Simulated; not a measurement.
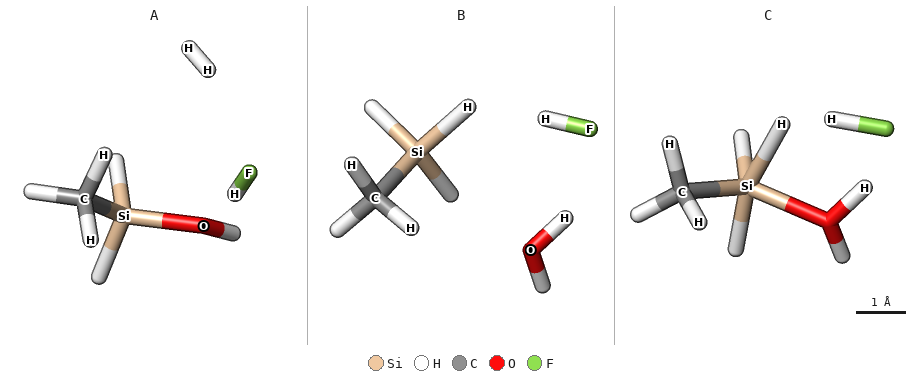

Three geometries of CH₉FOSi: a saddle point and the two minima that it joins, in shuffled order. A stick model, seen from a free direction. Sticks join atoms that are closer than about 1.2 times the sum of their covalent radii (a little more with hydrogen).

Stationary points at PBE0-D4/def2-TZVP, single-point energies with CCSD(T)/CBS, SPW92 (LDA), wB97M-V, wB97X-V (def2-TZVPP where no basis is named). The energies are electronic, without zero-point or thermal terms, and both ends are the minima reached downhill from the saddle, with any fragments still in contact. CCSD(T)/CBS stands for a frozen-core estimate: MP2 correlation extrapolated from def2-TZVPP and def2-QZVPP, CCSD(T) minus MP2 from the smaller set.

Q: Which frame is the transition state, what reaction does it lead through, and what barrier is to be expected?

A: Frame C is the saddle point. Counted by bonded pieces, B holds CH₆Si + HF + H₂O and A holds CH₆OSi + HF + H₂. From B over the saddle to A, bonds form: O–Si (3.40 → 1.84 → 1.67 Å), H–H (1.60 → 1.03 → 0.75 Å), F–H (2.00 → 1.36 → 0.94 Å). Bonds break: H–Si (1.50 → 1.74 → 3.77 Å), H–O (0.96 → 1.05 → 1.65 Å), F–H (0.93 → 1.12 → 2.57 Å). The saddle has one imaginary mode, 780i cm⁻¹. With CCSD(T)/CBS the barrier is 31.0 kcal/mol from B and 50.3 kcal/mol from A, and A lies 19.4 kcal/mol below B.

```tsv
level	barrier from B (kcal/mol)	barrier from A (kcal/mol)	A less B (kcal/mol)
CCSD(T)/CBS	31.0	50.3	−19.4
SPW92 (LDA)	8.9	25.9	−17.1
wB97M-V	28.3	47.4	−19.0
wB97X-V	29.0	48.0	−19.0
```

Against CCSD(T)/CBS, wB97X-V comes closest on the barrier from B (−2.0 kcal/mol) and SPW92 (LDA) misses most (−22.1 kcal/mol).

Cost: 12 of the runs behind this (inputs of 13 atoms) took 0.75 to 79 s of wall time each (median 4.4 s), on 8 threads of Arm Neoverse V1. Of these: wB97X-V/def2-TZVPP (3 runs), 3.6 to 4.1 s each; wB97M-V/def2-TZVPP (3 runs), 4.7 to 4.8 s each; PBE0-D4/def2-TZVP vibrational analysis (3 runs), 74 to 79 s each. Launch command: `dft run in.yaml --threads 8 --pin off --events-out ev --progress --plain --max-ram 19148MiB`. This isn't a like-for-like benchmark. The hosts were shared, and the program was a development build.
